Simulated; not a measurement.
# Electrostatic potential of P/Mo(110)

A slab of P/Mo(110) between vacuum on both sides (PBE, 6 × 6 k-points in the plane). The curve is the electrostatic potential energy of an electron, averaged over planes parallel to the surface; zero is the Fermi level.

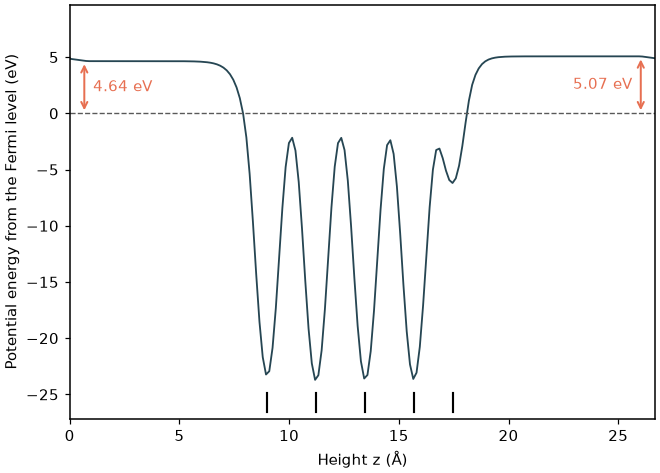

Away from the slab the potential is flat, and its height above the Fermi level is the work function: 5.07 eV on the upper face and 4.64 eV on the lower one. The difference of 0.43 eV is the step that the slab's dipole makes between its two sides. The kink at the cell's edge is the counter-step of the dipole correction. The ticks at the foot mark the five atomic layers, the adsorbate among them, 8.5 Å from the first to the last. There is one P atom to 14.0 Å² of surface. P sits on the upper face alone, in hollows; whether it would rather sit elsewhere isn't told here. The lower face is bare. Near the atoms the curve depends on how their cores are smoothed; only its flat parts count here. With so few layers the work function can still change by about a tenth of an eV as the slab grows.

Unless a measurement is named, the values are calculated.

The run (relaxation of atoms and DOS, PBE, Mo8P, 18 atoms, k-mesh 6×6×1, cutoff 420 eV) took 9.5 min on 4 threads of Arm Neoverse V1, shared host.
